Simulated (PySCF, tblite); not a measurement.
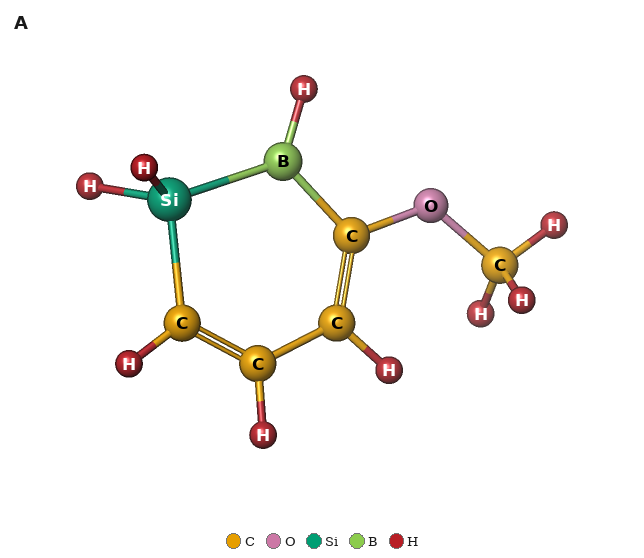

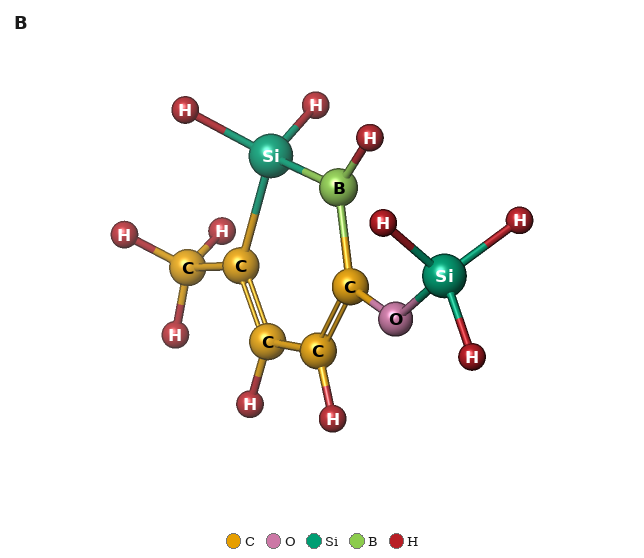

Two related species, optimised with GFN2-xTB; properties computed with PySCF 2.14.0. Both: charge 0, singlet.

What are A and B?

Answer. A is C5H9BOSi (COC1=CC=C[SiH2]B1), B is C5H11BOSi2 (CC1=CC=C(O[SiH3])B[SiH2]1).

Compare them. With PBE0/pcSseg-1: dipole moment (D), HOMO–LUMO gap (eV), HOMO energy (Kohn–Sham orbital) (eV), shielding of B (ppm), Hirshfeld charge of B (e), IAO charge of B (e). With GFN2-xTB: mean B–C length (Å), mean B–H length (Å), mean B–Si length (Å).

| quantity | A | B |
| --- | --- | --- |
| dipole moment (D) | 2.22 | 1.15 |
| HOMO–LUMO gap (eV) | 3.59 | 3.45 |
| HOMO energy (Kohn–Sham orbital) (eV) | −6.36 | −6.38 |
| shielding of B (ppm) | 13.0 | 25.4 |
| Hirshfeld charge of B (e) | 0.05 | 0.03 |
| IAO charge of B (e) | −0.15 | −0.22 |
| mean B–C length (Å) | 1.542 | 1.524 |
| mean B–H length (Å) | 1.171 | 1.172 |
| mean B–Si length (Å) | 1.946 | 1.945 |

Each is one conformer, and GFN2-xTB frequency runs at these geometries show minima.

The geometry is semi-empirical. Around B, Si such bond lengths and angles can be off by a tenth of an ångström or more and by several degrees, and values that hang on the shape move with them.

Wall times with 17 to 20 atoms in the input: PBE0/pcSseg-1 NMR shielding in PySCF (2 runs), 27 to 44 s each. They ran on one thread of Arm Neoverse V2. The times give a sense of scale. The hosts were shared with other jobs.
